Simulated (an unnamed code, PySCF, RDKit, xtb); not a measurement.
# LiBH2SeO2: a search for the lowest isomer, part 2 of 2

Task: start from the formula LiBH2SeO2, draw up candidate structures, narrow them down in stages, and characterise the one that lies lowest at 1000 K.

xtb, the unnamed code and PySCF; isolated molecules.

## 11. c135a at CCSD(T)/def2-SVP

input.yaml reads:

```yaml
crystal:
  periodic: [false, false, false]
  atoms:
    - symbol: B
      position_ang: [0.833783, -0.747021, 1.281015]
    - symbol: Li
      position_ang: [0.436789, 0.805784, 3.109243]
    - symbol: O
      position_ang: [0.969423, -1.454289, 0.122915]
    - symbol: O
      position_ang: [0.267253, 0.576417, 1.229973]
    - symbol: Se
      position_ang: [1.338051, -1.358110, 3.024061]
    - symbol: H
      position_ang: [0.667830, -1.006023, -0.675956]
    - symbol: H
      position_ang: [0.004149, 0.909897, 0.363637]
basis:
  gaussian:
    orbitals: def2-SVP
correlation:
  method: ccsd_t
  frozen_orbitals: {H: 0, B: 1, Se: 9, O: 1, Li: 0}
```

Launch:

```bash
dft run input.yaml --threads 1 --pin off --max-ram 2610MiB --events-out events.jsonl --progress --plain --runs-dir runs
```

Log, shortened:

```text
Warning: RAYON_NUM_THREADS=1 ignored (pool sized by the plan → 1); use --threads N
Functional definition: HF
  name "HF"
[...]
939 factors; integrals over basis functions are off by at most 1.0e-3 eV
[...]
mean field -70276.84325778 eV, -2582.6263543683 hartree, gradient 8.9e-7 eV, S^2 0.000000; 0 other end points of the search recorded, 0 dependent functions left out
12 core orbitals not correlated: weight in the atoms' cores, before any rotation towards them, 1.000 or more for the frozen orbitals, at most 0.000 for the correlated occupied ones
reference -70276.84325778 eV, -2582.6263543683 hartree; 18, 18 occupied and 63, 63 virtual orbitals, 939 factors
second order -18.93338281 eV of doubles, -0.00000000 eV of singles
cycle   1  -18.78999645 eV  change    1.4e-1 eV  update   9.4e-2
[...]
cycle   9  -19.27744050 eV  change   -3.0e-5 eV  update   2.9e-5
perturbative correction -0.49431705 eV, -0.0181658165 hartree
Total energy: -70296.61501534 eV, -2583.3529530565 hartree
```

Wall time 9 s (1 thread of Intel Xeon Platinum 8488C (Sapphire Rapids), shared host).

## 12. The ranking

Energies in kcal/mol from c348a; G adds the thermal terms to the CCSD(T)/def2-SVP + MP2/def2-TZVPP - MP2/def2-SVP energy. The columns left of the relaxed level are at the tight-binding geometries.

```
label                     SMILES     spin  GFN2-xTB  HF/STO-3G  r2SCAN-D4/def2-SVP  PBE0-D3(BJ)/pcseg-1  HF/def2-SVP  MP2/def2-SVP  CCSD(T)/def2-SVP + MP2/def2-TZVPP - MP2/def2-SVP    G  share at equilibrium     T1
c348a    [OH][B]1[OH][Li][Se]1 ‡  singlet       0.0        0.0                 0.0                  0.0          0.0           0.0                                               0.0  0.0                85.7 %  0.011
c491b  [SeH][B]12[O][Li]1[OH]2 ‡  singlet       4.8       29.7                10.8                 11.5         13.5          10.9                                               9.9  4.4                 9.6 %  0.012
c135a    [OH][B]1[OH][Li][Se]1 ‡  singlet       6.1        7.0                 8.8                  8.9          9.2           9.2                                               7.9  5.8                 4.7 %  0.011
```

‡ marks the bonded skeleton alone, with all bonds drawn single: no Lewis structure was assigned that passes a check against the bond lengths.

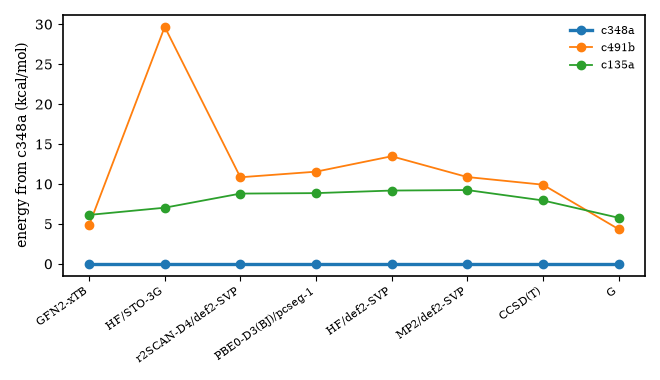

The finalists at each level, measured from c348a.

Lowest found: c348a, `[OH][B]1[OH][Li][Se]1` ‡, a singlet of point group Cs. Bond lengths: B1–O3 1.425 Å, Li2–O3 1.885 Å, B1–O4 1.365 Å, B1–Se5 1.919 Å, Li2–Se5 2.362 Å, O3–H6 0.966 Å, O4–H7 0.965 Å. Angles: B1–O3–Li2 91.8°, O3–B1–O4 113.5°, O3–B1–Se5 117.0°, O4–B1–Se5 129.5°, O3–Li2–Se5 84.0°, B1–Se5–Li2 67.2°, B1–O3–H6 112.5°, Li2–O3–H6 155.7°, B1–O4–H7 110.1°.

```xyz
7

B     1.5066    1.0931   -0.0797
Li    0.4349   -0.9786    0.4749
O     0.2728    0.8945    0.6046
O     1.8370    2.4082   -0.2360
Se    2.4550   -0.4778   -0.6422
H    -0.1478    1.7271    0.8571
H     2.6780    2.4848   -0.7036
```

‡ marks the bonded skeleton alone, with all bonds drawn single: no Lewis structure was assigned that passes a check against the bond lengths.

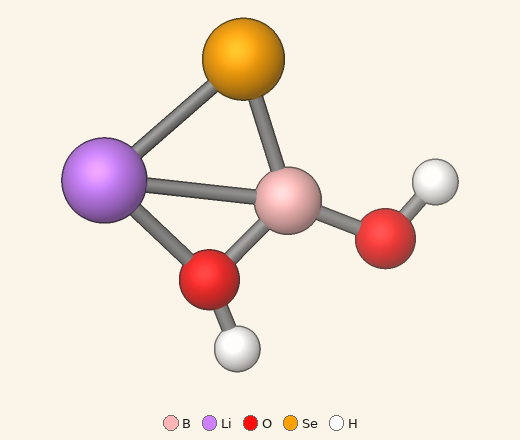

The lowest structure found, seen from a chosen angle (boron pink, lithium purple, oxygen red, selenium orange, hydrogen white).

## 13. Density, orbitals and dipole (PBE0/def2-TZVPD)

input.yaml reads:

```yaml
crystal:
  periodic: [false, false, false]
  atoms:
    - {symbol: B, position_ang: [1.506598, 1.093083, -0.079692]}
    - {symbol: Li, position_ang: [0.434884, -0.978637, 0.474879]}
    - {symbol: O, position_ang: [0.272770, 0.894472, 0.604553]}
    - {symbol: O, position_ang: [1.836961, 2.408155, -0.236041]}
    - {symbol: Se, position_ang: [2.454998, -0.477833, -0.642172]}
    - {symbol: H, position_ang: [-0.147838, 1.727118, 0.857061]}
    - {symbol: H, position_ang: [2.678001, 2.484827, -0.703649]}
basis:
  gaussian:
    orbitals: def2-TZVPD
magnetization:
  spin_polarized: false
  initial_magnetization: 0
hamiltonian:
  xc: {name: PBE0}
output: {forces: true, orbitals: {seedname: orbitals}}
```

Launch:

```bash
dft run input.yaml --threads 1 --pin off --max-ram 2610MiB --events-out events.jsonl --progress --plain --runs-dir runs
```

Log, shortened:

```text
Warning: RAYON_NUM_THREADS=1 ignored (pool sized by the plan → 1); use --threads N
[... 2 set-up lines as earlier in the session ...]
[...]
1253 factors; their error is unknown
[...]
mean field -70351.23851606 eV, -2585.3603296831 hartree, gradient 2.0e-5 eV, S^2 0.000000; 0 other end points of the search recorded, 0 dependent functions left out
[...]
reference -70351.23856806 eV, -2585.3603315939 hartree; 30, 30 occupied and 179, 179 virtual orbitals, 1253 factors
[...]
Atom 2 at     0.272770     0.894472     0.604553 Å, force    -0.025002     0.185851     0.017946 eV/Å
Atom 3 at     1.836961     2.408155    -0.236041 Å, force     0.263618    -0.029663    -0.147842 eV/Å
Atom 4 at     2.454998    -0.477833    -0.642172 Å, force    -0.013763    -0.035912     0.006890 eV/Å
Atom 5 at    -0.147838     1.727118     0.857061 Å, force     0.084057    -0.236248    -0.051961 eV/Å
Atom 6 at     2.678001     2.484827    -0.703649 Å, force    -0.211384     0.043428     0.118844 eV/Å
Dipole moment:    -0.981340    -0.109738     0.545579 e Å
```

Wall time 9 s (1 thread of Intel Xeon Platinum 8488C (Sapphire Rapids), shared host); peak memory 0.54 GiB.

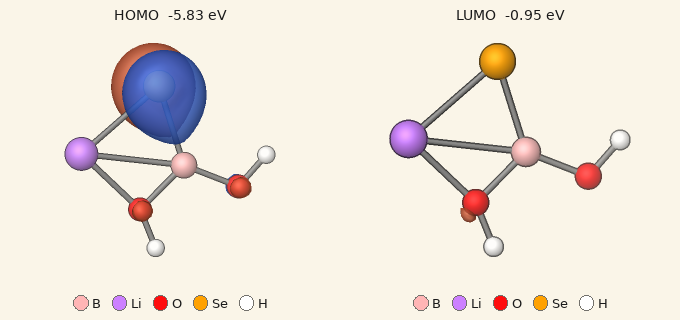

Frontier orbitals of this run, surfaces at ±0.2 Å^-3/2.

## 14. Frequencies after a tight-binding relaxation (GFN2-xTB)

start.xyz reads:

```xyz
7
c348a
B      1.506598     1.093083    -0.079692
Li     0.434884    -0.978637     0.474879
O      0.272770     0.894472     0.604553
O      1.836961     2.408155    -0.236041
Se     2.454998    -0.477833    -0.642172
H     -0.147838     1.727118     0.857061
H      2.678001     2.484827    -0.703649
```

Launch:

```bash
xtb start.xyz --gfn 2 --ohess tight
```

Log, shortened:

```text
[...]
         ::                     SUMMARY                     ::
         :::::::::::::::::::::::::::::::::::::::::::::::::::::
         :: total energy             -13.995515873789 Eh    ::
         :: gradient norm              0.000121581063 Eh/a0 ::
         :: HOMO-LUMO gap              3.329833542205 eV    ::
         ::.................................................::
         :: SCC energy               -14.070508443123 Eh    ::
         :: -> isotropic ES            0.120678889465 Eh    ::
         :: -> anisotropic ES         -0.002150815430 Eh    ::
         :: -> anisotropic XC          0.000207355809 Eh    ::
         :: -> dispersion             -0.003414853933 Eh    ::
         :: repulsion energy           0.074992569334 Eh    ::
         :: add. restraining           0.000000000000 Eh    ::
         :: total charge              -0.000000000000 e     ::
         :::::::::::::::::::::::::::::::::::::::::::::::::::::
[...]
          | TOTAL ENERGY              -13.995515873789 Eh   |
          | TOTAL ENTHALPY            -13.954571956697 Eh   |
          | TOTAL FREE ENERGY         -13.991707041082 Eh   |
          | GRADIENT NORM               0.000121578073 Eh/α |
[...]
```

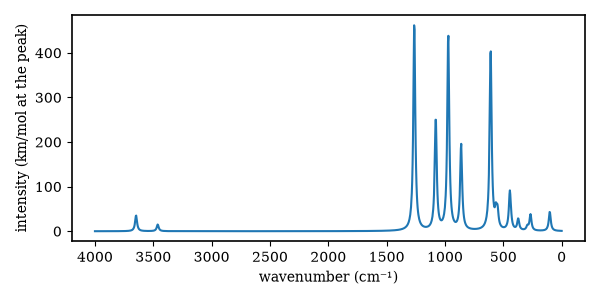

Harmonic infrared spectrum, unscaled, lines broadened by 10 cm⁻¹.

## 15. Electronic excitations (TD-CAM-B3LYP/def2-SVPD)

An in-house driver calls PySCF's response routines at TD-CAM-B3LYP/def2-SVPD; it has no typed input.

Log:

```text
coarse grid: 32904 points
cycle   1  E = -2585.2825429377  dE = -3.056e-01  |g| = 8.067e-01  |ddm| = 3.250e+00
cycle   2  E = -2585.2584649296  dE =  2.408e-02  |g| = 9.456e-01  |ddm| = 1.700e+00
cycle   3  E = -2585.4163688250  dE = -1.579e-01  |g| = 7.234e-02  |ddm| = 8.260e-01
cycle   4  E = -2585.4176663930  dE = -1.298e-03  |g| = 2.856e-02  |ddm| = 1.552e-01
cycle   5  E = -2585.4178597672  dE = -1.934e-04  |g| = 9.972e-03  |ddm| = 5.258e-02
cycle   6  E = -2585.4178783918  dE = -1.862e-05  |g| = 1.265e-03  |ddm| = 1.636e-02
cycle   7  E = -2585.4178790393  dE = -6.475e-07  |g| = 9.709e-04  |ddm| = 3.168e-03
final grid: 68296 points
cycle   8  E = -2585.4178250477  dE =  2.757e-08  |g| = 1.295e-03  |ddm| = 2.191e-03
cycle   9  E = -2585.4178248155  dE =  2.322e-07  |g| = 1.745e-03  |ddm| = 2.259e-03
cycle  10  E = -2585.4178253492  dE = -5.337e-07  |g| = 5.344e-05  |ddm| = 1.283e-03
cycle  11  E = -2585.4178253502  dE = -9.645e-10  |g| = 1.592e-05  |ddm| = 9.508e-05
converged SCF energy = -2585.4178253502

Static polarisability (au): isotropic 63.616, principal 53.592 65.240 72.016

Singlet excitations
state   eV       nm        f      main configurations
  1   4.0433    306.6   0.02554   H->L 0.94
  2   4.3926    282.3   0.07182   H-1->L 0.94
  3   5.2580    235.8   0.00998   H->L+1 0.84, H->L+3 0.11
  4   5.4185    228.8   0.03645   H->L+2 0.85
  5   5.5280    224.3   0.02978   H->L+3 0.77, H->L+1 0.11
  6   5.6780    218.4   0.01290   H-1->L+1 0.71, H-1->L+3 0.20
  7   5.6923    217.8   0.04409   H-1->L+2 0.86
  8   5.9063    209.9   0.08237   H-1->L+3 0.68, H-1->L+1 0.18

Triplet excitations (Tamm-Dancoff, eV): 3.9837 4.2234 5.1522
```

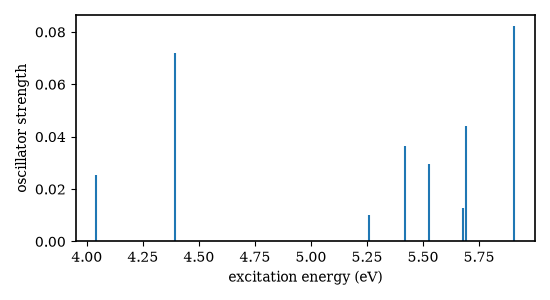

Vertical excitations as sticks.

The roots found:

```
excited state  energy (eV)  strength
            1        4.043    0.0255
            2        4.393    0.0718
            3        5.258    0.0100
            4        5.418    0.0365
            5        5.528    0.0298
            6        5.678    0.0129
            7        5.692    0.0441
            8        5.906    0.0824
```

## 16. NMR shieldings (GIAO PBE0/pcSseg-1)

An in-house driver calls PySCF's response routines at GIAO PBE0/pcSseg-1; it has no typed input.

Log:

```text
coarse grid: 32904 points
cycle   1  E = -2584.8757773231  dE = -4.269e-01  |g| = 1.029e+00  |ddm| = 2.437e+00
cycle   2  E = -2584.7861153193  dE =  8.966e-02  |g| = 1.157e+00  |ddm| = 1.174e+00
cycle   3  E = -2585.0022337103  dE = -2.161e-01  |g| = 2.123e-01  |ddm| = 7.710e-01
cycle   4  E = -2585.0104232181  dE = -8.190e-03  |g| = 3.689e-02  |ddm| = 2.000e-01
cycle   5  E = -2585.0107854442  dE = -3.622e-04  |g| = 2.211e-02  |ddm| = 7.097e-02
cycle   6  E = -2585.0108741922  dE = -8.875e-05  |g| = 1.456e-03  |ddm| = 1.971e-02
cycle   7  E = -2585.0108745085  dE = -3.163e-07  |g| = 1.031e-03  |ddm| = 2.066e-03
final grid: 68296 points
cycle   8  E = -2585.0108504268  dE =  1.413e-07  |g| = 1.471e-03  |ddm| = 1.667e-03
cycle   9  E = -2585.0108499886  dE =  4.381e-07  |g| = 2.183e-03  |ddm| = 2.099e-03
cycle  10  E = -2585.0108507681  dE = -7.795e-07  |g| = 1.744e-04  |ddm| = 1.220e-03
cycle  11  E = -2585.0108507724  dE = -4.226e-09  |g| = 7.534e-06  |ddm| = 1.196e-04
cycle  12  E = -2585.0108507724  dE = -1.091e-11  |g| = 3.783e-06  |ddm| = 8.021e-06
converged SCF energy = -2585.0108507724

GIAO shielding tensors (ppm)
atom      isotropic    diamagn.    paramagn.     s11        s22        s33       span
  0 B       62.312     191.925    -129.613     10.471     80.682     95.783     85.312
  1 Li      88.965     100.975     -12.010     79.873     86.207    100.815     20.942
  2 O      233.869     391.441    -157.572    145.772    249.477    306.358    160.586
  3 O      177.830     384.994    -207.164     54.455    219.824    259.210    204.755
  4 Se    2360.214    3004.678    -644.464   2049.912   2467.347   2563.383    513.471
  5 H       27.489      30.528      -3.039     20.474     22.136     39.857     19.383
  6 H       26.684      28.573      -1.889     20.330     25.137     34.584     14.254
```

Isotropic shieldings (absolute, not shifts; non-relativistic, which misses 10 ppm and more beside bromine and heavier atoms):

```
atoms  shielding (ppm)
   B1             62.3
  Li2             89.0
   O3            233.9
   O4            177.8
  Se5           2360.2
   H6            27.49
   H7            26.68
```

## 17. The cation at the same geometry (PBE0/def2-TZVPD)

Changes to input.yaml since step 13:

```diff
@@ -11,9 +11,5 @@
 basis:
-  gaussian:
-    orbitals: def2-TZVPD
-magnetization:
-  spin_polarized: false
-  initial_magnetization: 0
-hamiltonian:
-  xc: {name: PBE0}
-output: {forces: true, orbitals: {seedname: orbitals}}
+  gaussian: {orbitals: def2-TZVPD}
+hamiltonian: {xc: {name: PBE0}}
+total_charge: 1
+magnetization: {spin_polarized: true, initial_magnetization: 1}
```

Launch:

```bash
dft run input.yaml --threads 1 --pin off --max-ram 2610MiB --events-out events.jsonl --progress --plain --runs-dir runs
```

Log, shortened:

```text
Warning: RAYON_NUM_THREADS=1 ignored (pool sized by the plan → 1); use --threads N
[... 2 set-up lines as earlier in the session ...]
[...]
1253 factors; their error is unknown
[...]
mean field -70343.27044827 eV, -2585.0675085927 hartree, gradient 1.4e-5 eV, S^2 0.753832; 2 other end points of the search recorded, 0 dependent functions left out
reference -70343.27049288 eV, -2585.0675102321 hartree; 30, 29 occupied and 179, 180 virtual orbitals, 1253 factors
Total energy: -70343.27049288 eV, -2585.0675102321 hartree
```

Run time: 34 s. Hardware: 1 thread of Intel Xeon Platinum 8488C (Sapphire Rapids), shared host; peak memory 0.96 GiB.

Difference from the parent: 7.97 eV.

## 18. The anion at the same geometry (PBE0/def2-TZVPD)

Changes to input.yaml since step 17:

```diff
@@ -13,3 +13,4 @@
 hamiltonian: {xc: {name: PBE0}}
-total_charge: 1
 magnetization: {spin_polarized: true, initial_magnetization: 1}
+total_charge: -1
+scf: {lower_state_search: "off"}
```

Launch:

```bash
dft run input.yaml --threads 1 --pin off --max-ram 2610MiB --events-out events.jsonl --progress --plain --runs-dir runs
```

Log, shortened:

```text
Warning: RAYON_NUM_THREADS=1 ignored (pool sized by the plan → 1); use --threads N
[... 2 set-up lines as earlier in the session ...]
[...]
1253 factors; their error is unknown
[...]
mean field -70351.47409912 eV, -2585.3689872008 hartree, gradient 4.0e-6 eV, S^2 0.750121; 0 other end points of the search recorded, 0 dependent functions left out
reference -70351.47413540 eV, -2585.3689885341 hartree; 31, 30 occupied and 178, 179 virtual orbitals, 1253 factors
Total energy: -70351.47413540 eV, -2585.3689885341 hartree
Checks for a lower state left out: stability, starts, cluster_reference, orbital_swaps, neighbouring_geometries, increment
```

Run time: 9 s. Hardware: 1 thread of Intel Xeon Platinum 8488C (Sapphire Rapids), shared host; peak memory 0.58 GiB.

Parent less the species with the added electron: 0.24 eV.

## 19. The triplet at the same geometry (PBE0/def2-TZVPD)

input.yaml reads:

```yaml
crystal:
  periodic: [false, false, false]
  atoms:
    - symbol: B
      position_ang: [1.506598, 1.093083, -0.079692]
    - symbol: Li
      position_ang: [0.434884, -0.978637, 0.474879]
    - symbol: O
      position_ang: [0.272770, 0.894472, 0.604553]
    - symbol: O
      position_ang: [1.836961, 2.408155, -0.236041]
    - symbol: Se
      position_ang: [2.454998, -0.477833, -0.642172]
    - symbol: H
      position_ang: [-0.147838, 1.727118, 0.857061]
    - symbol: H
      position_ang: [2.678001, 2.484827, -0.703649]
basis:
  gaussian:
    orbitals: def2-TZVPD
magnetization:
  spin_polarized: true
  initial_magnetization: 2
hamiltonian:
  xc: pbe0
```

Launch:

```bash
dft run input.yaml --threads 1 --pin off --max-ram 2610MiB --events-out events.jsonl --progress --plain --runs-dir runs
```

Log, shortened:

```text
Warning: RAYON_NUM_THREADS=1 ignored (pool sized by the plan → 1); use --threads N
[... 2 set-up lines as earlier in the session ...]
[...]
1253 factors; their error is unknown
[...]
mean field -70347.16113175 eV, -2585.2104885735 hartree, gradient 5.5e-6 eV, S^2 2.003684; 8 other end points of the search recorded, 0 dependent functions left out
reference -70347.16117106 eV, -2585.2104900182 hartree; 31, 29 occupied and 178, 180 virtual orbitals, 1253 factors
Total energy: -70347.16117106 eV, -2585.2104900182 hartree
```

Wall time 53 s (1 thread of Intel Xeon Platinum 8488C (Sapphire Rapids), shared host); peak memory 0.97 GiB.

It lies 4.08 eV above the singlet.

## 20. Results

The summary covers parts 1 to 2.

| quantity | value |
| --- | --- |
| lowest structure found | [OH][B]1[OH][Li][Se]1 ‡, singlet, Cs |
| next finalist | [SeH][B]12[O][Li]1[OH]2 ‡, singlet, 4.4 kcal/mol higher in G |
| share at equilibrium, among the finalists | 85.7 % |
| funnel | 83 starts, 46 minima at GFN2-xTB, 19 screening runs, 6 relaxed, 3 ranked |
| harmonic wavenumbers, lowest and highest (PBE0-D3(BJ)/pcseg-1) | 109 and 3873 cm⁻¹ |
| rotational constants, same geometry | 0.2135, 0.09083, 0.06372 cm⁻¹ |
| dipole moment (PBE0/def2-TZVPD) | 5.42 D |
| HOMO energy (PBE0/def2-TZVPD) | -5.83 eV |
| LUMO energy (PBE0/def2-TZVPD) | -0.95 eV |
| HOMO–LUMO gap (PBE0/def2-TZVPD) | 4.88 eV |
| lowest excitation (TD-CAM-B3LYP/def2-SVPD) | 4.04 eV (f = 0.026) |
| strongest of the states computed, same level | 5.91 eV (f = 0.082) |
| lowest triplet excitation, same level, Tamm-Dancoff | 3.98 eV |
| vertical ionisation energy | 7.97 eV |
| vertical electron affinity | 0.24 eV |
| vertical triplet less singlet | +4.08 eV |

**Reading.** `[OH][B]1[OH][Li][Se]1` ‡ comes out lowest. The margin of 4.4 kcal/mol over the next finalist is beyond the usual error of the last level; it says nothing of structures that weren't ranked. GFN2-xTB, HF/STO-3G, r2SCAN-D4/def2-SVP, PBE0-D3(BJ)/pcseg-1, HF/def2-SVP and MP2/def2-SVP already put its bonding pattern lowest among the structures in one piece. 3 minima inside the window were never screened. The search is not exhaustive (a finite list of starts, one conformer a finalist), so a lower isomer can't be ruled out. Patterns outside the rules of the enumeration were met only by chance. Bonds to the alkali or alkaline-earth atom are largely ionic, and its place along soft bends is ill-defined. The lowest isomer need not be the one that is made and kept in a bottle, which depends on barriers.

‡ marks the bonded skeleton alone, with all bonds drawn single: no Lewis structure was assigned that passes a check against the bond lengths.
